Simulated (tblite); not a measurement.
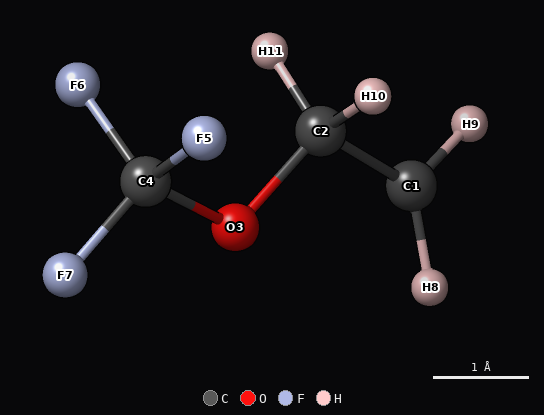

C3H4F3O (multiplicity 2), before the relaxation. The picture is a ball-and-stick view, seen from a free direction.

Computed with GFN2-xTB geometry optimisation, gas phase in tblite.

```xyz
11

C     1.9183    0.3001    0.2766
C     0.5824   -0.3219    0.0324
O    -0.3704    0.7014    0.0578
C    -1.6683    0.1759   -0.1627
F    -1.7279   -0.4607   -1.3384
F    -1.9806   -0.7074    0.8211
F    -2.5705    1.1706   -0.1477
H     2.0836    1.3474    0.0261
H     2.7626   -0.3120    0.5611
H     0.5930   -0.8363   -0.9230
H     0.3831   -1.0544    0.8351
```

> Where does the relaxation end?

H8 moves most after the best rigid fit: 0.22 Å. By element the largest moves are H 0.22 Å, F 0.09 Å, O 0.08 Å, C 0.07 Å. Some distances before and after: O3–C4 1.418 → 1.313 Å, C2–O3 1.398 → 1.442 Å, C1–C2 1.494 → 1.466 Å, C1–H8 1.089 → 1.069 Å. Among the angles between lasting bonds that change: C2–O3–C4 110.5° → 115.7°, O3–C4–F6 109.8° → 114.0°, F5–C4–F6 108.5° → 104.6°. The energy falls by 6.40 kcal/mol in 46 geometry steps.

Final geometry:

```xyz
11

C     1.9254    0.3159    0.2404
C     0.6296   -0.3477    0.0704
O    -0.4076    0.6518    0.0132
C    -1.6262    0.1983   -0.1729
F    -1.7904   -0.4610   -1.3392
F    -2.0364   -0.6743    0.7713
F    -2.4890    1.2041   -0.1718
H     1.9816    1.3830    0.2227
H     2.8049   -0.2817    0.3585
H     0.5986   -0.9468   -0.8583
H     0.4148   -1.0390    0.9041
```

After the run, drawn alike:

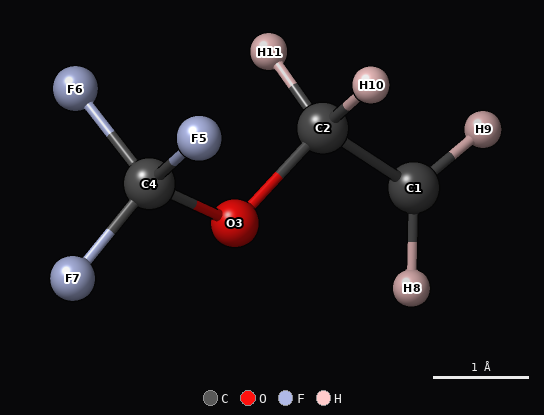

Time and hardware: the GFN2-xTB geometry optimisation behind this (11 atoms in its input) took 0.15 s on one thread of Arm Neoverse V2, with a peak memory of 0.18 GiB. The host was shared with other jobs, which can slow a run.
